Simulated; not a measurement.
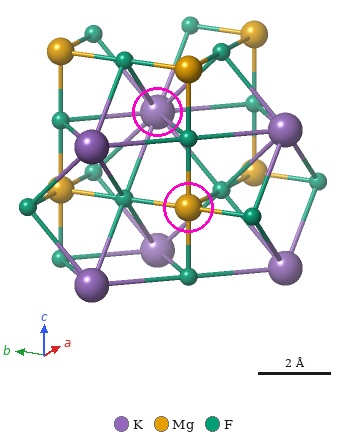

Perfect KMgF3. A ball-and-stick model of the atoms within 4.6 Å of one point, in a slice 5.0 Å thick across the line of sight, seen from a free direction.

Level of theory: DFT, PBEsol, PAW, plane waves. Settings: plane-wave cutoff 420 eV; k-point mesh 1 × 1 × 1; mesh shifted by (0.25, 0.25, 0.25); collinear spin. Fermi-Dirac smearing of 0.01 eV. The axes drawn are those of the host's conventional cell.

A potassium atom is replaced by titanium and a magnesium atom is replaced by potassium, the two sites 3.5 Å apart at the ringed places, in charge state 0. The supercell has 40 sites, and the atoms are relaxed at the host's cell.

**How do the neighbours respond?**

In the host the K atom has 12 F at 2.82 Å; the Ti atom ends with 6 F at 2.03 to 2.31 Å. In the host the Mg atom has 6 F at 2.00 Å; the K atom ends with 6 F at 2.25 to 2.50 Å. Of the host's atoms, a fluorine atom moves furthest from its site, by 0.97 Å. The Ti atom itself moves about 0.82 Å from where it was put, the exact value depending on how a shift of the host is counted. The K atom itself moves about 0.47 Å from where it was put, the exact value depending on how a shift of the host is counted. The cell's net moment is 2.00 μB.

The relaxed defect, seen from the same direction:

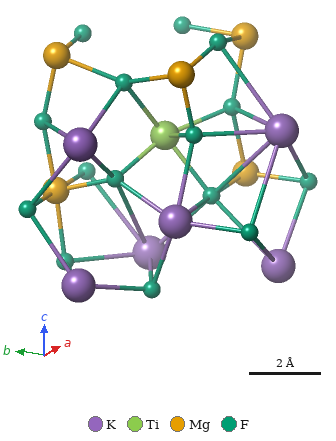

Limits of the set-up: the periodic images lie only 8.0 Å apart, so the values are limited by the cell's size.

A run of the PBEsol relaxation behind this (40 atoms in its input) took 23 s on one NVIDIA GB300 GPU, with 8 threads of Arm Neoverse V2. Launch command: `dft run in.yaml --threads 8 --pin off --max-ram 118750MiB --runs-dir r --events-out ev --progress --plain --backend cuda --devices 0,`. The machine was shared, so the time is rough. The program was a development build.
